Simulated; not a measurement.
## Al₄N₄F: single-point calculation (part 1 of 3)

The run: single-point calculation of Al₄N₄F (slab, 9 atoms in the cell). Method and program: DFT LDA, scalar-relativistic, plane waves, PAW, PAW set soft_1, spin-polarised.

The structure derives from an entry of the Crystallography Open Database. Figures and captions count atoms from 1; the log counts them from 0 in places.

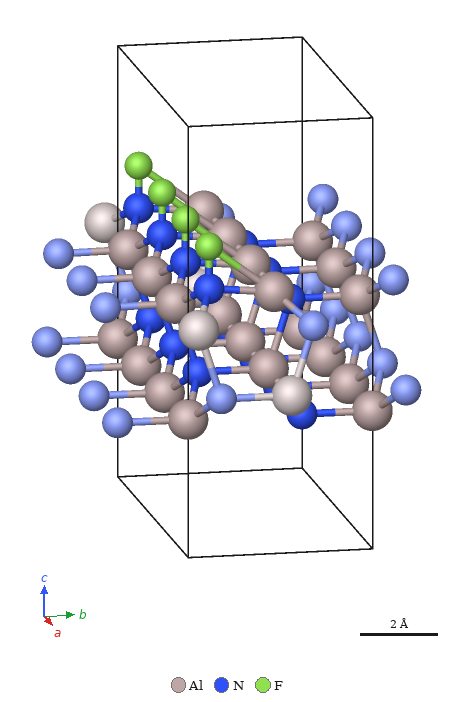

**Figure 1.** The structure (ball-and-stick view of the 3 × 1 repeat of the cell, with the vacuum cut short, seen slightly off an axis; neighbours outside the cell are drawn fainter). An atom can appear more than once, as a periodic image.

## Input
```yaml
crystal:
  lattice:
    - [3.0886572978, 0.0, 0.0]
    - [0.0, 4.9430255636, 0.0]
    - [0.0, 0.0, 20.503915418]
  atoms:
    - { symbol: Al, position: [0.0, 0.9984939568, 0.1950846908] }
    - { symbol: "N", position: [0.0, 0.6165060432, 0.1950846908] }
    - { symbol: Al, position: [0.5, 0.4984939568, 0.2385699737] }
    - { symbol: "N", position: [0.5, 0.1165060432, 0.2385699737] }
    - { symbol: Al, position: [0.5, 0.9929020997, 0.3301570619] }
    - { symbol: "N", position: [0.5, 0.6149997343, 0.3290884702] }
    - { symbol: Al, position: [0.0, 0.4656985128, 0.3579705798] }
    - { symbol: "N", position: [0.0, 0.1126057682, 0.3659747548] }
    - { symbol: F, position: [0.0, 0.1126057682, 0.4215738917], spin: 1.0 }
basis:
  ecutwfc: 420
kpoints:
  mp_grid: { grid: [9, 6, 1] }
hamiltonian:
  xc: lda
  pseudopotentials: { kind: paw, paw: { folder: soft_1 } }
scf:
  occupations: { method: gaussian, width: 0.05 }
output:
  forces: true
  eigenvalues: true
  populations: true
  write_density: true
  write_potential: true
  elf: true
  volumetric_format: npy
magnetization:
  spin_polarized: true
efield:
  axis: 3
  dipole_correction: true
  ramp_width: 0.04
```

Machine: 1 thread of Arm Neoverse V2, 24 GiB of memory available, shared host.

Launched with:
```bash
dft run input.yaml --threads 1 --pin off --max-ram 3072MiB --backend cpu --events-out ev --progress --plain --runs-dir out
```

## Log
```
Warning: [file] the record states the generating functional pbe (its physics header spells it `PBE`), which answers neither for hamiltonian.xc's functional nor for the lda family's — results may be inconsistent (PPs are generated against a specific XC)
Warning: [file] the record states the generating functional pbe (its physics header spells it `PBE`), which answers neither for hamiltonian.xc's functional nor for the lda family's — results may be inconsistent (PPs are generated against a specific XC)
Warning: [file] the record states the generating functional pbe (its physics header spells it `PBE`), which answers neither for hamiltonian.xc's functional nor for the lda family's — results may be inconsistent (PPs are generated against a specific XC)
Engine: dft, aarch64-unknown-linux-gnu
Pseudopotentials: kind: paw
Pseudopotential: Al, paw, valence charge 3, recommended cutoff 420 eV (normal), [file]
Pseudopotential: N, paw, valence charge 5, recommended cutoff 420 eV (normal), [file]
Pseudopotential: F, paw, valence charge 7, recommended cutoff 420 eV (normal), [file]
Functional definition: SPW92
  exchange = slater_x
  correlation = pw_c
Crystal: 9 atoms, lattice volume = 313.040 Å³
Basis set: ecut = 420 eV, 6115 PW (Γ)
Bands: 29, of which v1, the nominal top of the filled ones, is band 20 counted from 1 (19 counted from 0)
Symmetry: 2 space group operations
k-points: 20 of 54 (time reversal used)
Non-local potential: Al, projectors of the file, l = 0: 2, l = 1: 2, l = 2: 1
Non-local potential: N, projectors of the file, l = 0: 2, l = 1: 2, l = 2: 1
Non-local potential: F, projectors of the file, l = 0: 2, l = 1: 2, l = 2: 1
PAW form: soft (Blöchl's): semilocal exchange-correlation on the pseudo side does not see the compensation charge
PAW frozen core: Al, regenerated for the run's functional, and the local potential with it (the file was generated under x = pbe(κ = 0.804, μ = 0.2195149727645171), c = pbe(β = 0.06672455060314922))
PAW frozen core: N, regenerated for the run's functional, and the local potential with it (the file was generated under x = pbe(κ = 0.804, μ = 0.2195149727645171), c = pbe(β = 0.06672455060314922))
PAW frozen core: F, regenerated for the run's functional, and the local potential with it (the file was generated under x = pbe(κ = 0.804, μ = 0.2195149727645171), c = pbe(β = 0.06672455060314922))
PAW one-centre angular grid: Al, 110 points (default); XC on 64 Gauss nodes
PAW one-centre angular grid: N, 110 points (default); XC on 64 Gauss nodes
PAW one-centre angular grid: F, 110 points (default); XC on 64 Gauss nodes
Initial density: superposition of atomic densities (neutral atoms: chi_scale 0, normalization atom)
Starting moments: Σ|m| = 1 μB on 1 of 9 sites
Initial wavefunctions: pseudopotential atomic-orbital guess
Functional: x = slater, c = lda
```

Timing: the LDA single point behind this (9 atoms in its input) took 95 s on one thread of Arm Neoverse V2. The machine was shared, so the time is rough. The program was a development build.
